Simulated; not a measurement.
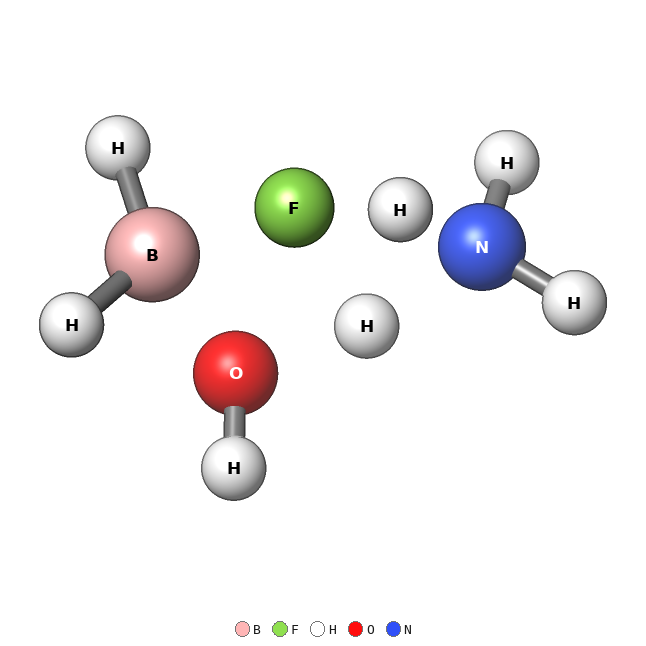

Starting geometry of the run.

Input file:

```yaml
crystal:
  periodic: [false, false, false]
  atoms:
    - {symbol: B, position_ang: [0.195900, -1.430978, -0.527317]}
    - {symbol: F, position_ang: [0.668111, -0.921560, 1.000357]}
    - {symbol: H, position_ang: [1.143942, -2.003660, -1.002886]}
    - {symbol: H, position_ang: [-0.909797, -1.894341, -0.416970]}
    - {symbol: H, position_ang: [-0.292253, 0.900745, -0.399300]}
    - {symbol: O, position_ang: [0.020561, 0.098234, -1.345845]}
    - {symbol: H, position_ang: [0.129503, 0.143395, 1.187351]}
    - {symbol: N, position_ang: [-0.461677, 1.295026, 0.867296]}
    - {symbol: H, position_ang: [0.894817, 0.320327, -1.688701]}
    - {symbol: H, position_ang: [0.042779, 2.128796, 1.159020]}
    - {symbol: H, position_ang: [-1.431885, 1.364117, 1.166896]}
basis:
  gaussian: {orbitals: def2-SVP}
hamiltonian: {xc: pbe0, dispersion: d4}
saddle:
  f_tol: 0.04
  max_steps: 70
  order_check: false
  mode_guess:
    - [-0.3820, 0.5736, -1.3798]
    - [-0.1645, 1.1852, 1.0651]
    - [0.0000, 0.0000, 0.0000]
    - [0.0000, 0.0000, 0.0000]
    - [-0.3711, 0.9219, 1.6867]
    - [0.3450, -1.5042, -0.2701]
    - [0.8892, -1.7452, 0.0852]
    - [-0.3166, 0.5688, -1.1871]
    - [0.0000, 0.0000, 0.0000]
    - [0.0000, 0.0000, 0.0000]
    - [0.0000, 0.0000, 0.0000]
```

Output (its end):

```
982 factors; integrals over basis functions are off by at most 7.4e-4 eV
mean field -7032.27467122 eV, -258.4313275205 hartree, gradient 8.7e-6 eV, S^2 0.000000; 0 other end points of the search recorded, 0 dependent functions left out
the calculation of the forces begins
reference -7032.27470607 eV, -258.4313288011 hartree; 18, 18 occupied and 73, 73 virtual orbitals, 982 factors
these checks for a lower state are left out or cut short: stability, starts, cluster_reference, orbital_swaps, neighbouring_geometries, increment
982 factors; integrals over basis functions are off by at most 7.4e-4 eV
mean field -7032.27416015 eV, -258.4313087390 hartree, gradient 2.6e-6 eV, S^2 0.000000; 0 other end points of the search recorded, 0 dependent functions left out
the calculation of the forces begins
reference -7032.27419503 eV, -258.4313100205 hartree; 18, 18 occupied and 73, 73 virtual orbitals, 982 factors
these checks for a lower state are left out or cut short: stability, starts, cluster_reference, orbital_swaps, neighbouring_geometries, increment
982 factors; integrals over basis functions are off by at most 7.4e-4 eV
mean field -7032.27419386 eV, -258.4313099776 hartree, gradient 1.1e-6 eV, S^2 0.000000; 0 other end points of the search recorded, 0 dependent functions left out
the calculation of the forces begins
reference -7032.27422872 eV, -258.4313112587 hartree; 18, 18 occupied and 73, 73 virtual orbitals, 982 factors
these checks for a lower state are left out or cut short: stability, starts, cluster_reference, orbital_swaps, neighbouring_geometries, increment
982 factors; integrals over basis functions are off by at most 7.4e-4 eV
mean field -7032.27618537 eV, -258.4313831644 hartree, gradient 1.2e-6 eV, S^2 0.000000; 0 other end points of the search recorded, 0 dependent functions left out
the calculation of the forces begins
reference -7032.27622021 eV, -258.4313844446 hartree; 18, 18 occupied and 73, 73 virtual orbitals, 982 factors
saddle step  70: F+E_penalty+E_count = -7032.32678229 eV  max|allowed force component| = 1.450e-1 eV/Å  curvature = +0.1636 eV/Å²  mode residual = 7.77e-1 eV/Å²  Δτ_max = 0.0533 Å  (1 rotations, 4 force calls, 70 SCF iters)  cluster: 3 rotations left out, max|force component along them| = 1.995e-7 eV/Å
Error: the saddle search did not converge after 70 steps: max|allowed force component| = 1.45e-1 eV/Å (threshold 4.0e-2). At the last step the curvature along the mode is +0.164 eV/Å² (extrapolated from the last rotation, not read by a force call), not resolved as negative, so the search is still climbing. That curvature's residual is 7.77e-1 eV/Å². Where the curvature misses the negative of `saddle.curvature_tol` by less than that, a larger `saddle.rotation.max_rotations` or a tighter `saddle.rotation.residual_tol` may find a negative one. To go on, start nearer the saddle, give a better `saddle.mode_guess`, or set a larger `saddle.max_steps` (a set value also replaces the default of 250 for a search that goes on from a second negative curvature), or search again from the last step's geometry and mode. From 66 of its steps before the last this search moved with no negative curvature along its mode to follow. A search started from a geometry of this one does not count those moves and, where it converges, warns only of its own. Where this run's directory can be resumed (`checkpoint.write`), a resume goes on for up to `saddle.max_steps` more
F+E_penalty+E_count at the last step = -7032.32678229 eV
to start another search from the last step: its geometry and its mode (saddle.mode_guess, Cartesian):
  atoms:
    - { symbol: B, position_ang: [0.64341243, -2.93727913, -2.74485852] }
    - { symbol: F, position_ang: [0.70907333, 0.88775604, 2.68417768] }
    - { symbol: H, position_ang: [1.39449040, -3.37564193, -1.89762099] }
    - { symbol: H, position_ang: [-0.55466801, -2.89633396, -2.58936597] }
    - { symbol: H, position_ang: [-1.76460257, 3.01974933, 1.64839478] }
    - { symbol: O, position_ang: [1.11309402, -2.47001371, -3.91611631] }
    - { symbol: H, position_ang: [-0.01965154, 1.45202027, 2.45403029] }
    - { symbol: N, position_ang: [-1.18509496, 2.72745321, 2.43489868] }
    - { symbol: H, position_ang: [2.07229815, -2.52094951, -3.99141552] }
    - { symbol: H, position_ang: [-0.59949574, 3.52329213, 2.68752094] }
    - { symbol: H, position_ang: [-1.80885450, 2.59004824, 3.23025594] }
  mode_guess:
    - [0.05205477, -0.14431563, -0.21636124]
    - [0.11477385, 0.15192007, 0.36228173]
    - [0.00836897, -0.05465793, -0.12926446]
    - [0.04821278, -0.10047910, -0.25547169]
    - [-0.20126315, 0.24059568, 0.19579508]
    - [0.09032038, -0.29627301, -0.26541919]
    - [0.08612434, 0.01952348, 0.19514331]
    - [-0.12058902, 0.15501046, 0.11355606]
    - [0.08602735, -0.30172815, -0.25098265]
    - [-0.09798471, 0.14900553, 0.09140509]
    - [-0.06604557, 0.18139860, 0.15931798]
```

The run did not converge.

Time and hardware: the calculation behind this (11 atoms in its input) lasted 3.6 min of wall time on 4 threads (processor not recorded). The program was a development build.
